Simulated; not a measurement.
# Bi₂Se₃ quintuple layer, 1 layers: electron bands by PBE and revPBE

Bi₂Se₃ quintuple layer, 1 layers, with a = 4.190 Å in the plane. The same cell and path were run with PBE and revPBE. Each set has its zero at its own valence-band top.

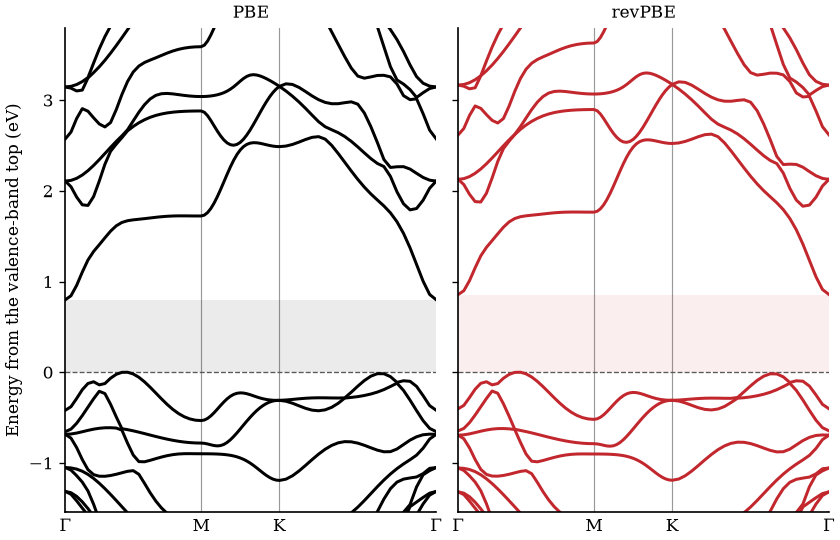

| functional | gap on the path (eV) | smallest vertical gap (eV) | valence top | conduction bottom |
| --- | --- | --- | --- | --- |
| PBE | 0.80 | 1.22 | between Γ and M (about 46 % of the way from Γ) | Γ |
| revPBE | 0.86 | 1.26 | between Γ and M (about 46 % of the way from Γ) | Γ |

revPBE gives the widest gap on this path, 0.86 eV, and PBE the narrowest, 0.80 eV: 0.06 eV apart. Both band edges stay at the same points. Spin–orbit coupling is left out.

Values given without a source come from calculations.

Wall times of the underlying runs (Bi2Se3, 5 atoms, k-mesh 12×12×1, cutoff 420 eV), all on 4 threads of Arm Neoverse V1, shared host:

| run | level | wall time |
| --- | --- | --- |
| SCF, bands and DOS | PBE | 55 s |
| SCF, bands and DOS (altered settings) | revPBE | 92 s |
